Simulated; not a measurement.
```csv
atom,x (Å),y (Å),z (Å)
Sn,-0.2883,0.4086,-0.2571
Cl,-0.3821,0.1040,2.0618
H,1.2664,-0.0037,-0.7712
H,-0.8486,1.9680,-0.5870
Cl,-1.7946,-1.1133,-1.1732
Br,2.1857,-3.3709,2.0754
H,1.2268,-2.4790,2.6261
```

Core potentials replace the inner electrons of Sn.

The calculation used RHF/def2-mTZVP.

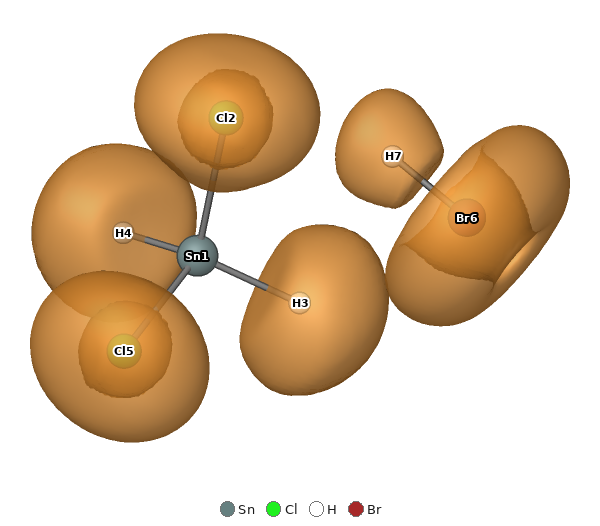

Cl$_{2}$H$_{2}$Sn···HBr. Isosurface of the electron localisation function at 0.75 (orange), seen at an oblique angle. Core shells and regions of very low density are left out.

Q: Identify the bonds, lone pairs and shells in this picture.

A: At this value the surface marks out three regions around hydrogen nuclei, one ring or bowl of non-bonding electrons around Br and two regions wrapped around Cl (the valence shell of each).

Values along some short contacts:
Cl2···H7 (3.09 Å): the ELF dips to about 0 between them; a non-bonded, intermolecular contact. Sn–Cl (2.33 Å): the ELF peaks at about 0.85 in the valence shell of Cl, 0.9 Å from its nucleus, and drops to about 0.15 between the two atoms.

Cost: the run behind this (7 atoms in its input) took 23 s of wall time on 4 threads of Arm Neoverse V2, with a peak memory of 0.35 GiB. Command: `dft run input.yaml --threads 4 --pin off --max-ram 5120MiB --backend cpu --events-out ev --progress --plain --runs-dir out`. The host was shared, and the program was a development build.
